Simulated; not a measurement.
# Nudged elastic band of SiNH$_{5}$SCl$_{2}$ (part 2 of 2)

The same run, continued: SiNH$_{5}$SCl$_{2}$; RKS PBE-D4/6-31G*. It belongs to a series of runs on one base structure; here: band between the two ends.

Geometry of the input (Å):
```
Si 0.4132  -0.0420  -0.1320
H  0.3903  0.1579  1.3376
N  2.0089  0.1818  -0.7247
H  2.7734  -0.2884  -0.2366
H  2.1764  0.2127  -1.7314
Cl -0.7865  1.3425  -1.1026
Cl -0.4350  -1.9206  -0.5073
S  -3.0289  -0.0673  1.9308
H  -3.0142  0.7243  0.8263
H  -2.7314  -1.1739  1.1998
```

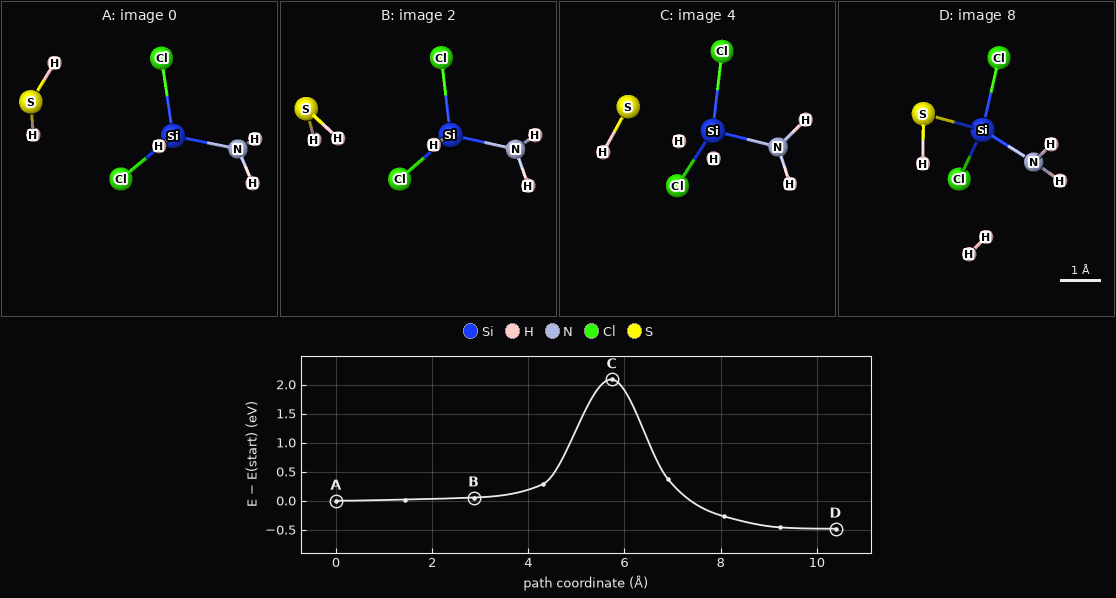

*Images of the last band (counted from 0; ball-and-stick, seen at a tilt) above the energy along the path; the line is a cubic interpolation that uses the forces.*

The highest image is number 4, 2.088 eV above the start and 2.569 eV above the end (the climbing image); the end lies 0.481 eV below the start. The path is 10.39 Å long. The band converged in 28 iterations.

```
Total energy: -45308.26246766 eV, -1665.0479346432 hartree
Atom 0 at    -0.246402     0.000077    -0.285515 Å, force    -0.055818     0.024456     0.008228 eV/Å
Atom 1 at     0.055799    -0.231751     1.425860 Å, force    -0.007853     0.006313     0.007317 eV/Å
Atom 2 at     1.460205    -0.077972    -0.602178 Å, force     0.002301    -0.000767    -0.014513 eV/Å
Atom 3 at     2.003501    -0.835038    -0.182197 Å, force     0.020595     0.024289     0.006848 eV/Å
Atom 4 at     1.985583     0.796649    -0.639612 Å, force     0.021813    -0.020336     0.006883 eV/Å
Atom 5 at    -0.551029     1.831014    -1.272997 Å, force    -0.005473    -0.011337     0.003143 eV/Å
Atom 6 at    -0.855399    -1.854005    -1.017990 Å, force     0.000155    -0.021970    -0.016892 eV/Å
Atom 7 at    -2.420449     0.392837     0.886833 Å, force     0.009032     0.045557    -0.010203 eV/Å
Atom 8 at    -2.768171    -0.918369     0.987148 Å, force     0.000160    -0.020067     0.005116 eV/Å
Atom 9 at    -0.897436     0.023761     1.560446 Å, force     0.015088    -0.026139     0.004073 eV/Å
Dipole moment:     0.495978    -0.201501     0.387097 e Å
this run last wrote the band of iteration 28 to [file]
```

## The last band as extended XYZ (Å, eV, eV/Å)
```
10
Properties=species:S:1:pos:R:3:forces:R:3 image=0 energy=-45310.35081
Si    0.4132   -0.0420   -0.1320    0.0055   0.0020  -0.0058
H     0.3903    0.1579    1.3376   -0.0008  -0.0007   0.0005
N     2.0089    0.1818   -0.7247   -0.0030  -0.0094   0.0103
H     2.7734   -0.2884   -0.2366    0.0005   0.0049  -0.0064
H     2.1764    0.2127   -1.7314   -0.0013   0.0005   0.0011
Cl   -0.7865    1.3425   -1.1026   -0.0021   0.0015  -0.0004
Cl   -0.4350   -1.9206   -0.5073    0.0011   0.0008   0.0014
S    -3.0289   -0.0673    1.9308    0.0006   0.0000  -0.0009
H    -3.0142    0.7243    0.8263   -0.0002   0.0016   0.0002
H    -2.7314   -1.1739    1.1998   -0.0003  -0.0013  -0.0001
10
Properties=species:S:1:pos:R:3:forces:R:3 image=1 energy=-45310.33073
Si    0.4057    0.0704   -0.1965    0.0004   0.0003   0.0000
H     0.3535    0.1401    1.2844    0.0030   0.0025   0.0012
N     2.0401    0.1381   -0.7206   -0.0002   0.0010  -0.0002
H     2.7170   -0.4861   -0.2782    0.0021   0.0022   0.0002
H     2.2464    0.2627   -1.7128   -0.0012  -0.0021  -0.0031
Cl   -0.5726    1.6639   -1.0798   -0.0011  -0.0015  -0.0006
Cl   -0.6436   -1.6588   -0.7538    0.0016  -0.0028   0.0052
S    -3.0130    0.1853    1.7833    0.0031   0.0013   0.0030
H    -3.0562   -0.0831    0.4525   -0.0014   0.0094  -0.0021
H    -2.7111   -1.1053    2.0812   -0.0063  -0.0102  -0.0036
10
Properties=species:S:1:pos:R:3:forces:R:3 image=2 energy=-45310.29542
Si    0.3260    0.0614   -0.2836    0.0071   0.0044  -0.0005
H     0.1307   -0.0275    1.1871    0.0044   0.0051   0.0003
N     2.0046    0.0558   -0.6450    0.0050  -0.0023   0.0080
H     2.5785   -0.7183   -0.3059    0.0066   0.0071   0.0031
H     2.3158    0.3719   -1.5643   -0.0023  -0.0110  -0.0216
Cl   -0.4429    1.8117   -1.0525    0.0028   0.0014  -0.0026
Cl   -0.7741   -1.5297   -1.0936    0.0006   0.0036   0.0010
S    -3.2372    0.1381    1.6137   -0.0092  -0.0021   0.0057
H    -2.9556   -0.7680    0.6402   -0.0004   0.0064  -0.0088
H    -2.1797   -0.2682    2.3638   -0.0146  -0.0125   0.0154
10
Properties=species:S:1:pos:R:3:forces:R:3 image=3 energy=-45310.06812
Si    0.1657   -0.0530   -0.3138    0.1189  -0.0129   0.0049
H     0.0008   -0.1279    1.1724   -0.0222   0.0487  -0.0865
N     1.8030   -0.1199   -0.8045    0.1522  -0.0387  -0.0972
H     2.3763   -0.8741   -0.4271    0.1293  -0.0185  -0.0569
H     2.3089    0.7639   -0.8470    0.1022  -0.0011  -0.0674
Cl   -0.5632    1.7233   -1.0647    0.0006  -0.0501   0.0531
Cl   -0.8333   -1.7104   -1.0608    0.0133   0.0374  -0.0019
S    -2.9361    0.3020    1.4335   -0.1785  -0.0231   0.1810
H    -2.9263   -0.9709    0.9606   -0.0560  -0.0152  -0.0138
H    -1.6296    0.1943    1.8112   -0.2599   0.0734   0.0847
10
Properties=species:S:1:pos:R:3:forces:R:3 image=4 energy=-45308.26243
Si   -0.2464    0.0001   -0.2855   -0.0558   0.0245   0.0082
H     0.0558   -0.2318    1.4259   -0.0079   0.0063   0.0073
N     1.4602   -0.0780   -0.6022    0.0023  -0.0008  -0.0145
H     2.0035   -0.8350   -0.1822    0.0206   0.0243   0.0068
H     1.9856    0.7966   -0.6396    0.0218  -0.0203   0.0069
Cl   -0.5510    1.8310   -1.2730   -0.0055  -0.0113   0.0031
Cl   -0.8554   -1.8540   -1.0180    0.0002  -0.0220  -0.0169
S    -2.4204    0.3928    0.8868    0.0090   0.0456  -0.0102
H    -2.7682   -0.9184    0.9871    0.0002  -0.0201   0.0051
H    -0.8974    0.0238    1.5604    0.0151  -0.0261   0.0041
10
Properties=species:S:1:pos:R:3:forces:R:3 image=5 energy=-45309.96857
Si   -0.4580    0.0630   -0.5956   -0.2155   0.0498  -0.2808
H     0.1954   -0.3523    1.9125    0.1550  -0.1208   0.4465
N     1.2511   -0.0236   -0.3810   -0.2042   0.0665   0.1814
H     1.7688   -0.8529   -0.0882   -0.2141   0.0044   0.0523
H     1.8433    0.8006   -0.4873   -0.1483   0.0220   0.1105
Cl   -0.5432    1.8297   -1.6875   -0.0308   0.0156  -0.3723
Cl   -0.8606   -1.8661   -1.2786   -0.0033  -0.0152  -0.2467
S    -2.2968    0.4771    0.5587    0.1264   0.0715  -0.2658
H    -2.6041   -0.8003    0.9297    0.1705   0.0747  -0.0166
H    -0.5299   -0.1479    1.9772    0.3644  -0.1685   0.3915
10
Properties=species:S:1:pos:R:3:forces:R:3 image=6 energy=-45310.61677
Si   -0.5197    0.0939   -0.8412   -0.0075  -0.0007  -0.0663
H     0.2565   -0.3554    2.1571    0.0202  -0.0029   0.0568
N     1.0688   -0.0068   -0.2004   -0.0362   0.0256   0.0438
H     1.5586   -0.8957   -0.1177   -0.0496  -0.0098  -0.0141
H     1.6948    0.7971   -0.2265   -0.0406   0.0069   0.0502
Cl   -0.5078    1.6857   -2.1703   -0.0117  -0.0288  -0.0990
Cl   -0.8668   -1.7823   -1.6697   -0.0031   0.0140  -0.0841
S    -2.2294    0.5843    0.3647    0.0162   0.0198  -0.0366
H    -2.3478   -0.6389    0.9510    0.0658   0.0244   0.0098
H    -0.3409   -0.3546    2.6128    0.0466  -0.0484   0.1394
10
Properties=species:S:1:pos:R:3:forces:R:3 image=7 energy=-45310.80823
Si   -0.5272    0.0851   -1.0357   -0.0028   0.0055  -0.0204
H     0.1242   -0.5002    2.3463   -0.0054  -0.0110   0.0139
N     0.9039   -0.0963   -0.0957   -0.0115  -0.0060   0.0109
H     1.6091   -0.7596   -0.4215    0.0059   0.0145  -0.0242
H     1.3331    0.7379    0.3092   -0.0301  -0.0034   0.0296
Cl   -0.4264    1.5319   -2.5253    0.0005  -0.0124  -0.0261
Cl   -0.7945   -1.7691   -1.9248    0.0028  -0.0019  -0.0127
S    -2.1956    0.7012    0.1431    0.0041   0.0163  -0.0237
H    -2.0543   -0.3116    1.0411    0.0231   0.0101   0.0253
H    -0.2061   -0.4922    3.0231    0.0135  -0.0115   0.0274
10
Properties=species:S:1:pos:R:3:forces:R:3 image=8 energy=-45310.83134
Si   -0.4976    0.1127   -1.0498    0.0093  -0.0046   0.0001
H     0.0037   -0.9203    2.2926   -0.0073  -0.0047   0.0128
N     0.9070    0.0865   -0.0537   -0.0123  -0.0033  -0.0182
H     1.6899   -0.5052   -0.3391    0.0017   0.0010   0.0050
H     1.2307    0.9716    0.3414   -0.0027   0.0016   0.0000
Cl   -0.3893    1.2496   -2.7886   -0.0004  -0.0004   0.0092
Cl   -0.7727   -1.8599   -1.6239    0.0029   0.0026   0.0034
S    -2.1280    0.9571    0.0361    0.0034  -0.0007   0.0052
H    -1.9213    0.1629    1.1234   -0.0013   0.0044  -0.0042
H    -0.3562   -1.1279    2.9215    0.0067   0.0042  -0.0133
```

## Summary

```json
{"quantity": "outcome", "value": "converged"}
{"quantity": "highest image above the start", "value": "2.088 eV"}
{"quantity": "highest image above the end", "value": "2.569 eV"}
{"quantity": "wall time", "value": "7.7 min (CPU time 15 min)"}
{"quantity": "peak memory", "value": "0.17 GiB"}
```

## Notes

Whether the highest image is a saddle point, and of what order, was not checked.

Hardware used: 2 threads of Arm Neoverse V1. The host was shared with other jobs. The program was a development build.
